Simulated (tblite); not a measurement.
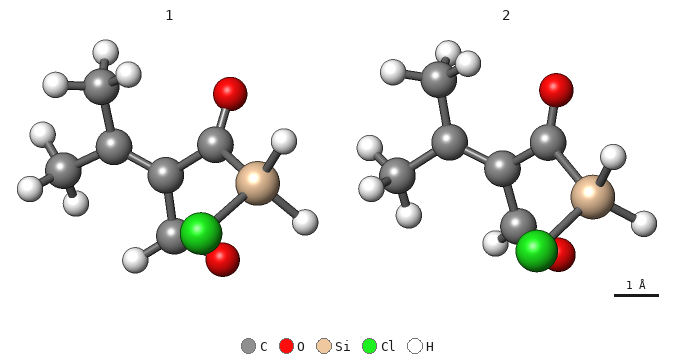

Two geometries of C6H9ClO2Si, drawn at one scale. One is the start of a relaxation, the other its converged end. The picture is a ball-and-stick view, seen at a tilt.

All numbers below come from GFN2-xTB geometry optimisation, gas phase (tblite). 

Question: Which geometry has the lower energy?

Answer: Structure 2 is the relaxed one. The energy falls by 37.5 kJ/mol in 140 geometry steps. The atom that moves furthest after the best rigid fit is an H atom (0.85 Å). Largest moves by element: H 0.85 Å, O 0.60 Å, Cl 0.49 Å, C 0.34 Å, Si 0.34 Å. Some distances before and after: O–Si 3.204 → 2.459 Å, C–Si 1.893 → 1.939 Å, Cl–Si 2.059 → 2.020 Å, C–C 1.477 → 1.441 Å. Among the angles between lasting bonds that change: C–Si–H 112.2° → 99.7°, Cl–Si–H 107.7° → 117.0°, C–C–C 118.9° → 112.0°. Among other motions, groups turn about C–C by about 30°, C–C by about 20°. The run took 2.6 s on 1 thread of Arm Neoverse N1, on a shared host.
